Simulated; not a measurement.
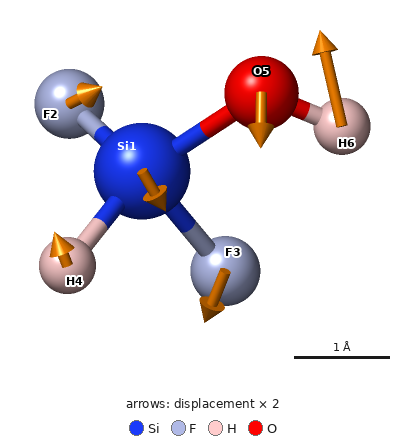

This is a relaxation of SiH₂OF₂. The starting structure is drawn; orange arrows show the displacements, magnified 2 times. The two geometries are superimposed by the best rigid fit.

The picture is a ball-and-stick view, seen from a free direction.

It is one of the separated products of a reaction.

Theory: RKS PBE0-D4/def2-TZVP. Settings: force threshold 0.005 eV/Å; at most 200 steps.

Question: Describe the change and its energy.

Answer: H6 moves most after the best rigid fit: 0.52 Å. By element the largest moves are H 0.52 Å, F 0.33 Å, O 0.31 Å, Si 0.27 Å. Some distances before and after: Si1–F3 1.630 → 1.584 Å, Si1–O5 1.653 → 1.614 Å, Si1–F2 1.609 → 1.584 Å, Si1–H4 1.477 → 1.463 Å. Bond angles that change, for instance: F3–Si1–O5 97.9° → 111.2°, H4–Si1–O5 121.5° → 108.5°, F3–Si1–H4 97.6° → 110.2°. After 9 accepted moves (10 points after the start) the energy has fallen by 0.635 eV. Largest force component: 3.1 eV/Å at the start, 0.00094 eV/Å at the end. The line search rejected the trial step at point 6 of the run, counted from 0.

Run time: a run of the PBE0-D4/def2-TZVP relaxation behind this (6 atoms in its input) needed 14 s (wall time) on 4 threads of Arm Neoverse V1. Command: `dft run in.yaml --threads 4 --pin off --events-out ev --progress --plain --max-ram 9574MiB`. The host was shared, and the program was a development build.
